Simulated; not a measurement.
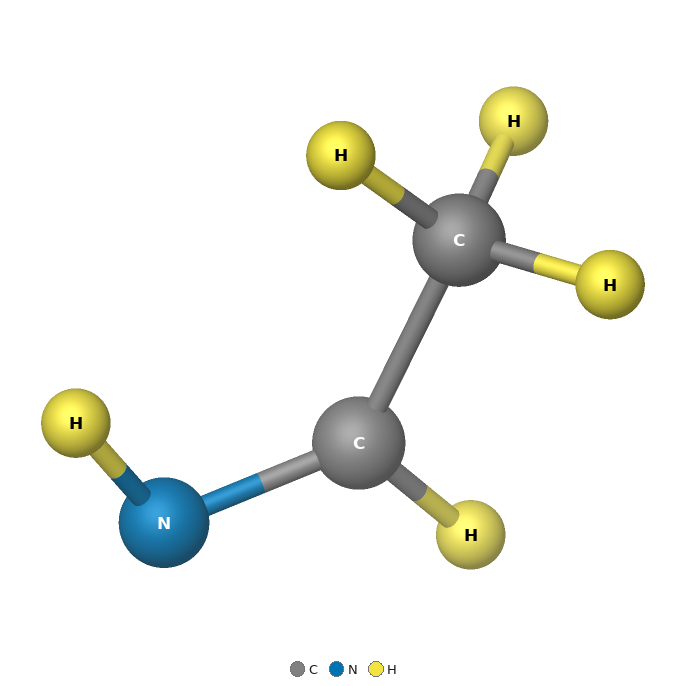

The geometry was computed by an optimisation with PBE-D4/def2-SVP. No frequency run is at hand to confirm it as a minimum. Level of theory: RKS PBE-D4/def2-SVP.

Question: What is the dispersion correction?

Answer: −9.1 kJ/mol.

Question: Give the dipole moment at this level.

Answer: 2.35 D.

Run time: the run behind this (8 atoms in its input) took 5.5 s of wall time on 2 threads of Arm Neoverse V2. The host was shared, so the time is rough. The program was a development build.
